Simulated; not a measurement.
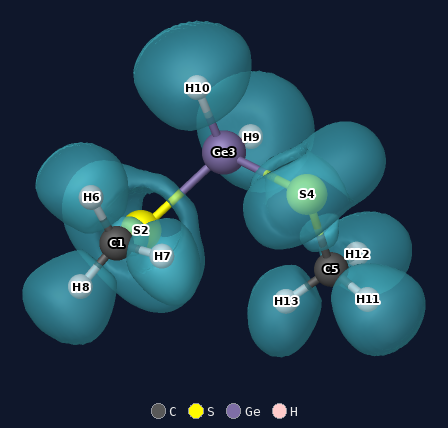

Figure. C2H8GeS2. Isosurface of the ELF at 0.8 (cyan), seen at a tilt. Only the valence region is drawn (cores and ρ < 0.01 e/Å³ removed).

Geometry: PBE0-D4/def2-TZVP.

Theory: RKS PBE0-D4/def2-TZVPP.

```xyz
13

C    -1.7529    0.3389    1.4002
S    -1.0518    1.4858    0.1828
Ge    1.0883    0.9616    0.3895
S     1.4019   -1.1832   -0.0563
C     0.7625   -1.2259   -1.7529
H    -1.4755    0.6251    2.4147
H    -1.4277   -0.6823    1.2005
H    -2.8364    0.3958    1.2989
H     1.8250    1.8637   -0.6141
H     1.5826    1.1518    1.8329
H     0.7295   -2.2736   -2.0508
H     1.4187   -0.6836   -2.4337
H    -0.2440   -0.8092   -1.7967
```

Q: Describe the localisation domains.

A: The surface consists of two regions between bonded C–S atoms (shared pairs), eight regions around hydrogen nuclei and two regions on S in which the atom's valence shell and bonds are merged.

Values along some short contacts:
C–S (1.81 Å): the ELF peaks at about 0.90 between the atoms; localised, covalent bonding. Ge–S (2.21 Å): the ELF peaks at about 0.90 in the valence shell of S, 0.9 Å from its nucleus, and is about 0.80 at the midpoint.

The PBE0-D4/def2-TZVPP single point behind this (13 atoms in its input) took 6 s (wall time) on 4 threads of Arm Neoverse V1. The command was `dft run in.yaml --threads 4 --pin off --events-out ev --progress --plain --max-ram 11315MiB`. The host was shared, so the time is rough. The program was a development build.
